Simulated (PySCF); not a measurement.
```yaml
atoms:
  - { symbol: C, position_ang: [-2.6647, 0.3201, -0.9196] }
  - { symbol: C, position_ang: [-1.8063, 0.1074, 0.0531] }
  - { symbol: Si, position_ang: [-1.2105, -0.6294, 1.6508] }
  - { symbol: C, position_ang: [-0.3531, 0.4168, 0.3065] }
  - { symbol: C, position_ang: [0.6524, -0.2348, -0.6228] }
  - { symbol: O, position_ang: [1.7500, -0.8216, 0.0488] }
  - { symbol: C, position_ang: [2.6009, 0.1078, 0.6681] }
  - { symbol: H, position_ang: [-3.6796, -0.0443, -0.8796] }
  - { symbol: H, position_ang: [-2.3959, 0.8792, -1.8064] }
  - { symbol: H, position_ang: [-0.9184, -2.0477, 1.7130] }
  - { symbol: H, position_ang: [-1.5510, 0.0476, 2.8918] }
  - { symbol: H, position_ang: [-0.1386, 1.4639, 0.5025] }
  - { symbol: H, position_ang: [1.0199, 0.4903, -1.3670] }
  - { symbol: H, position_ang: [0.1770, -1.0652, -1.1508] }
  - { symbol: H, position_ang: [3.4433, -0.4588, 1.0608] }
  - { symbol: H, position_ang: [2.9663, 0.8505, -0.0528] }
  - { symbol: H, position_ang: [2.1011, 0.6304, 1.4916] }
```

Geometry: GFN2-xTB.

Method: PBE0/pcSseg-1, SCF density, gas phase, non-relativistic in PySCF 2.14.0.

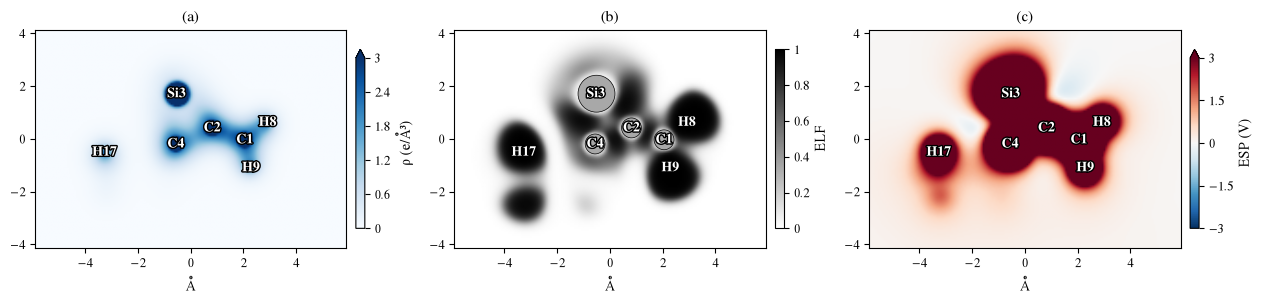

C5H10OSi (SMILES C=C1[SiH2][C@H]1COC). (a) electron density; (b) electron localisation function; (c) molecular electrostatic potential on the plane of atoms C2, C1 and H9. Grey discs cover the atomic cores in the ELF map.

Read the bonding off the picture.

The section cuts through C, Si and H sites.
C–C (1.31 Å): the density is about 2.3 e/Å³ at the midpoint; the ELF peaks at about 0.90 between the atoms; a short, multiple covalent bond.
C–Si (1.86 Å): ρ at the midpoint is about 0.85 e/Å³; the ELF peaks at about 0.85 between the atoms; a covalent bond.
C–H (1.08 Å): the density is about 2 e/Å³ at the midpoint; the ELF climbs to about 1 towards the hydrogen, as it does in any bond to H: a covalent bond by its length.
C–C (1.51 Å): ρ is about 1.6 e/Å³ halfway; the ELF peaks at about 0.90 between the atoms: a covalent bond.
C–Si (1.91 Å): the density is about 0.81 e/Å³ at the midpoint; the ELF peaks at about 0.85 between the atoms, as expected for localised, covalent bonding.
Outside the dense part of the molecule the potential is most negative (−0.4 V) near C2.

Run time: the PBE0/pcSseg-1 NMR shielding run behind this (17 atoms in its input) took 60 s (wall time) on one thread of Arm Neoverse N1, with a peak memory of 0.87 GiB. The host was shared with other jobs, which can slow a run.
